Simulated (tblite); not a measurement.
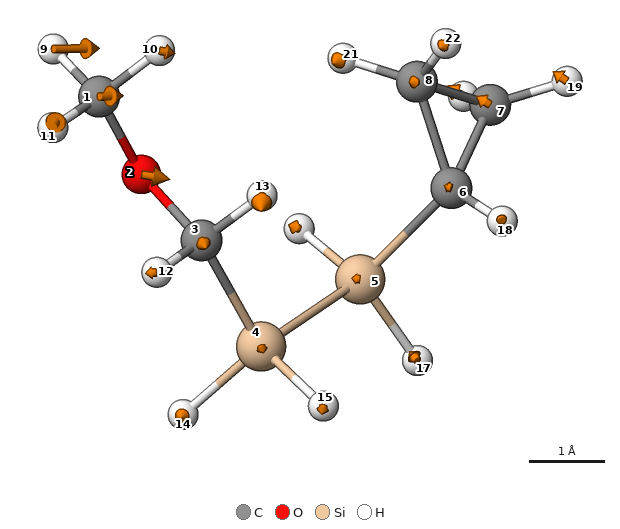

A relaxation of C5H14OSi2. The starting structure is drawn; orange arrows show the displacements, at their true length. The two geometries are superimposed by the best rigid fit.

Style: ball-and-stick. Shown at a tilt.

Method: GFN2-xTB geometry optimisation, gas phase (tblite). 

What did the optimiser do to the structure, and how much energy did it gain?

Answer. Over 111 geometry steps the energy falls by 5.23 kcal/mol. The largest move after the best rigid fit is that of an H atom, 0.78 Å. By element the largest moves are H 0.78 Å, C 0.43 Å, O 0.40 Å, Si 0.13 Å. Some distances before and after: C–Si 1.875 → 1.911 Å, H–Si 1.501 → 1.469 Å, C–O 1.426 → 1.401 Å, C–C 1.509 → 1.492 Å. Among the angles between lasting bonds that change: O–C–Si 116.6° → 104.1°, Si–Si–H 109.9° → 117.0°, Si–C–H 107.6° → 113.3°.

Cost: the GFN2-xTB geometry optimisation behind this (22 atoms in its input) took 1.7 s of wall time on one thread of Arm Neoverse N1, with a peak memory of 0.18 GiB. The host was shared, so the time is rough.
